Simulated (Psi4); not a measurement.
Run report: SiH2S2, calculation of the molecule and its ions

SiH2S2, SMILES S[Si]S, computed with EP2/def2-TZVP, RHF (Psi4 1.11).

The geometry comes from this level: PBE0-D4/def2-TZVP.

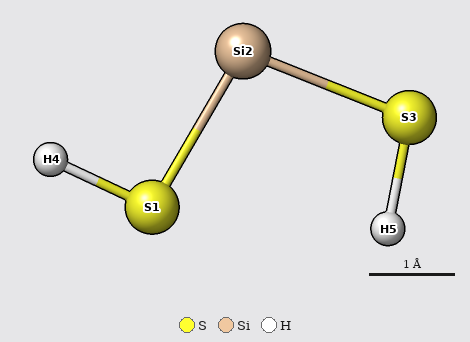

**Figure 1.** The structure as given in the input (ball-and-stick view, seen on its broad side; atoms are numbered from 1 in the order of the input). Bond lengths as drawn: H–S 1.34 to 1.35 Å and S–Si 2.14 to 2.15 Å.

Input file (h2s2si.py)
```python
import psi4

psi4.set_memory('1600 MB')
psi4.set_num_threads(1)
psi4.core.set_output_file('output.dat', False)

m = psi4.geometry("""
S     -1.21074753    -1.93470161    -1.02271978
Si    -1.23814856     1.83095564     0.44937687
S      2.69569432     2.11139100     1.38743692
H     -3.69384766    -1.96947257    -1.55921303
H      3.54153573    -0.17744528     0.66688435
units au
""")

psi4.set_options({
    'scf_type': 'direct',
    'ep2_num_ip': 4,
    'ep2_num_ea': 2,
})

result = psi4.energy("ep2/def2-TZVP")
print(f'ep2/def2-TZVP energy: {result:.10f} Eh')
```

Run as:
```bash
python h2s2si.py
```

Log
```
=> Loading Basis Set <=

    Name: DEF2-TZVP
    Role: ORBITAL
    Keyword: BASIS

         ---------------------------------------------------------
                                   SCF
                              RHF Reference
                        1 Threads,   1525 MiB Core
         ---------------------------------------------------------

  ==> Geometry <==

    Molecular point group: c1
    Full point group: C1

    Geometry (in Bohr), charge = 0, multiplicity = 1:

       Center              X                  Y                   Z               Mass
    ------------   -----------------  -----------------  -----------------  -----------------
         S           -1.345771719947    -2.517114113254    -1.271117159828    31.972071174400
         SI          -1.373172749947     1.248543136746     0.200979490172    27.976926534650
         S            2.560670130053     1.528978496746     1.139039540172    31.972071174400
         H           -3.828871849947    -2.551885073254    -1.807610409828     1.007825032230
         H            3.406511540053    -0.759857783254     0.418486970172     1.007825032230

  Running in c1 symmetry.

  Rotational constants: A =      0.41043  B =      0.09618  C =      0.07792 [cm^-1]
  Rotational constants: A =  12304.28775  B =   2883.41284  C =   2335.99162 [MHz]
  Nuclear repulsion =  175.698373813974484

  Charge       = 0
  Multiplicity = 1
  Electrons    = 48
  Nalpha       = 24
  Nbeta        = 24

  ==> Algorithm <==

  SCF Algorithm Type is DIRECT.
  DIIS enabled.
  MOM disabled.
  Fractional occupation disabled.
  Guess Type is SAD.
  Energy threshold   = 1.00e-08
  Density threshold  = 1.00e-08
  Integral threshold = 1.00e-12

  ==> Primary Basis <==

  Basis Set: DEF2-TZVP
    Blend: DEF2-TZVP
    Number of shells: 47
    Number of basis functions: 123
    Number of Cartesian functions: 138
    Spherical Harmonics?: true
    Max angular momentum: 3

   => Loading Basis Set <=

    Name: (DEF2-TZVP AUX)
    Role: JKFIT
    Keyword: DF_BASIS_SCF

  Starting with a DF guess...

  ==> Integral Setup <==

  DFHelper Memory: AOs need 0.051 GiB; user supplied 1.118 GiB.
  SCF_SUBTYPE=INCORE selected. In-core MEM_DF algorithm will be used.
  Using in-core AOs.

  ==> MemDFJK: Density-Fitted J/K Matrices <==

    J tasked:                   Yes
    K tasked:                   Yes
    wK tasked:                   No
    Memory [MiB]:              1144
    Algorithm:                 Core
    Schwarz Cutoff:           1E-12
    Mask sparsity (%):       2.5250
    Fitting Condition:        1E-10

   => Auxiliary Basis Set <=

  Basis Set: (DEF2-TZVP AUX)
    Blend: DEF2-UNIVERSAL-JKFIT
    Number of shells: 126
    Number of basis functions: 420
    Number of Cartesian functions: 505
    Spherical Harmonics?: true
    Max angular momentum: 4

  Minimum eigenvalue in the overlap matrix is 3.5823453691E-03.
  Reciprocal condition number of the overlap matrix is 7.3678205740E-04.
    Using symmetric orthogonalization.

  ==> Pre-Iterations <==

  SCF Guess: Superposition of Atomic Densities via on-the-fly atomic UHF (no occupation information).

   -------------------------
    Irrep   Nso     Nmo
   -------------------------
     A        123     123
   -------------------------
    Total     123     123
   -------------------------

  ==> Iterations <==

                           Total Energy        Delta E     RMS |[F,P]|

   @DF-RHF iter SAD: -1084.70140344564675   -1.08470e+03   0.00000e+00
   @DF-RHF iter   1: -1085.16714480386827   -4.65741e-01   2.83258e-03 DIIS/ADIIS
   @DF-RHF iter   2: -1085.21572044452955   -4.85756e-02   9.60048e-04 DIIS/ADIIS
   @DF-RHF iter   3: -1085.22189177553309   -6.17133e-03   2.26854e-04 DIIS/ADIIS
   @DF-RHF iter   4: -1085.22315930474429   -1.26753e-03   7.58600e-05 DIIS
   @DF-RHF iter   5: -1085.22328375269103   -1.24448e-04   2.20978e-05 DIIS
   @DF-RHF iter   6: -1085.22329621567269   -1.24630e-05   6.26591e-06 DIIS
   @DF-RHF iter   7: -1085.22329751116672   -1.29549e-06   2.53266e-06 DIIS
   @DF-RHF iter   8: -1085.22329770397914   -1.92812e-07   6.76472e-07 DIIS
   @DF-RHF iter   9: -1085.22329772037551   -1.63964e-08   1.98311e-07 DIIS
   @DF-RHF iter  10: -1085.22329772164176   -1.26624e-09   5.44241e-08 DIIS
   @DF-RHF iter  11: -1085.22329772173930   -9.75433e-11   1.35090e-08 DIIS
   @DF-RHF iter  12: -1085.22329772174726   -7.95808e-12   4.07976e-09 DIIS

  DF guess converged.

  ==> DirectJK: Integral-Direct J/K Matrices <==

    J tasked:                  Yes
    K tasked:                  Yes
    wK tasked:                  No
    Integrals threads:           1
    Screening Type:           CSAM
    Screening Cutoff:        1E-12
    Incremental Fock:           No

   @RHF iter  13: -1085.22339760655132   -1.08522e+03   3.27224e-06 DIIS
   @RHF iter  14: -1085.22339769902374   -9.24724e-08   6.41150e-07 DIIS
   @RHF iter  15: -1085.22339770335680   -4.33306e-09   2.54194e-07 DIIS
   @RHF iter  16: -1085.22339770401072   -6.53927e-10   5.32151e-08 DIIS
   @RHF iter  17: -1085.22339770408234   -7.16227e-11   1.63531e-08 DIIS
   @RHF iter  18: -1085.22339770409008   -7.73070e-12   5.03049e-09 DIIS
  Energy and wave function converged.

  ==> Post-Iterations <==

    Orbital Energies [Eh]
    ---------------------

    Doubly Occupied:

       1A    -91.963825     2A    -91.959184     3A    -68.828963
       4A     -8.970333     5A     -8.965679     6A     -6.651410
       7A     -6.650645     8A     -6.650200     9A     -6.646891
      10A     -6.645948    11A     -6.645613    12A     -6.173460
      13A     -4.275173    14A     -4.275013    15A     -4.274378
      16A     -1.000510    17A     -0.958909    18A     -0.644732
      19A     -0.579477    20A     -0.514870    21A     -0.440908
      22A     -0.426771    23A     -0.380269    24A     -0.346164

    Virtual:

      25A      0.033077    26A      0.100382    27A      0.122029
      28A      0.144336    29A      0.177677    30A      0.271239
      31A      0.277986    32A      0.278484    33A      0.289344
      34A      0.310979    35A      0.337727    36A      0.339698
      37A      0.357153    38A      0.363971    39A      0.380474
      40A      0.403047    41A      0.428708    42A      0.434134
      43A      0.516804    44A      0.520424    45A      0.554858
      46A      0.566354    47A      0.597010    48A      0.624254
      49A      0.664401    50A      0.706767    51A      0.713462
      52A      0.729433    53A      0.735622    54A      0.780500
      55A      0.871540    56A      0.876597    57A      1.011110
      58A      1.032999    59A      1.167755    60A      1.168077
      61A      1.170467    62A      1.209965    63A      1.221240
      64A      1.265767    65A      1.318755    66A      1.328453
      67A      1.370058    68A      1.434152    69A      1.451576
      70A      1.493068    71A      1.502480    72A      1.631591
      73A      1.631657    74A      1.648513    75A      1.663941
      76A      1.714429    77A      1.772369    78A      1.774565
      79A      1.787663    80A      1.796201    81A      1.815745
      82A      1.842907    83A      1.848543    84A      1.874172
      85A      1.896749    86A      1.946569    87A      1.949259
      88A      1.962948    89A      2.040858    90A      2.054321
      91A      2.078425    92A      2.104475    93A      2.107509
      94A      2.152076    95A      2.166762    96A      2.184865
      97A      2.259924    98A      2.332153    99A      2.387804
     100A      2.400782   101A      2.409504   102A      2.453856
     103A      2.478578   104A      2.567452   105A      2.628941
     106A      2.646633   107A      2.850803   108A      2.952720
     109A      2.981094   110A      3.212123   111A      3.224347
     112A      6.577291   113A      6.762229   114A      6.830636
     115A      9.541000   116A      9.548885   117A      9.561572
     118A      9.627853   119A      9.680414   120A      9.869985
     121A     10.978913   122A     19.360773   123A     19.386345

    Final Occupation by Irrep:
              A
    DOCC [    24 ]
    NA   [    24 ]
    NB   [    24 ]

  @RHF Final Energy: -1085.22339770409008

   => Energetics <=

    Nuclear Repulsion Energy =            175.6983738139744844
    One-Electron Energy =               -1852.1048917356847596
    Two-Electron Energy =                 591.1831202176201714
    Total Energy =                      -1085.2233977040900754

Computation Completed

Properties will be evaluated at   0.000000,   0.000000,   0.000000 [a0]

Properties computed using the SCF density matrix

 Multipole Moments:

 ------------------------------------------------------------------------------------
     Multipole            Electronic (a.u.)      Nuclear  (a.u.)        Total (a.u.)
 ------------------------------------------------------------------------------------

 L = 1.  Multiply by 2.5417464519 to convert [e a0] to [Debye]
 Dipole X            :         -0.1307489           -0.2084042           -0.3391532
 Dipole Y            :          1.3986519           -1.6423088           -0.2436569
 Dipole Z            :          0.5215695           -0.6886525           -0.1670830
 Magnitude           :                                                    0.4497892

 ------------------------------------------------------------------------------------

	total time  =         10 seconds =       0.17 minutes
   => Loading Basis Set <=

    Name: (DEF2-TZVP AUX)
    Role: RIFIT
    Keyword: DF_BASIS_EP2

         ---------------------------------------------------------
                  Second-Order Electron Propagator Theory

         ---------------------------------------------------------

  DFHelper Memory: AOs need 0.052 GiB; user supplied 1.192 GiB.
  SCF_SUBTYPE=INCORE selected. In-core MEM_DF algorithm will be used.
  Using in-core AOs.

  ==> Algorithm <==

  Number of orbitals:            6
  Maximum iterations:           20
  Convergence threshold:  5.00e-05

  ==> Iterations <==

   --------------------------------------------
    Iter   Residual RMS      Max RMS    Remain
   --------------------------------------------
      1     0.03719362     0.05535909      6
      2     0.00353644     0.00450745      6
      3     0.00005114     0.00008059      3
      4     0.00004446     0.00007364      3
      5     0.00000406     0.00000730      0
   --------------------------------------------

  ==> Results <==

    Orbital  Koopmans (eV)     EP2 (eV)   EP2 PS
  ----------------------------------------------
       21A         -11.998       -11.134    0.884
       22A         -11.613       -10.835    0.883
       23A         -10.348        -9.646    0.888
       24A          -9.420        -9.038    0.903
       25A           0.900        -0.483    0.921
       26A           2.732         1.347    0.934
  ----------------------------------------------

  EP2 has completed successfully!

	total time  =         11 seconds =       0.18 minutes
```

Standard output
```
ep2/def2-TZVP energy: -0.0177607588 Eh
```

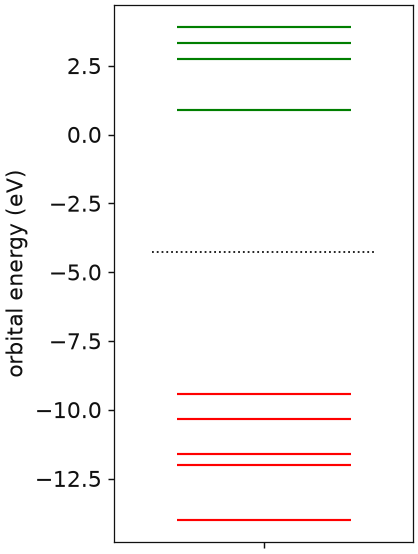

**Figure 2.** Orbital energies near the frontier; the dotted line parts filled from empty levels, and levels within 0.02 eV of each other stand side by side. Highest filled −9.42 eV, lowest empty 0.90 eV, 10.32 eV apart.

Summary

- outcome: converged
- total energy: −1085.223398 hartree
- basis functions: 123
- HOMO: −9.42 eV
- LUMO: 0.90 eV
- hardware: 1 thread of Intel Xeon @ 2.90GHz (Ice Lake), 16 GiB of memory available, shared host
- wall time: 13 s
- peak memory: 0.27 GiB
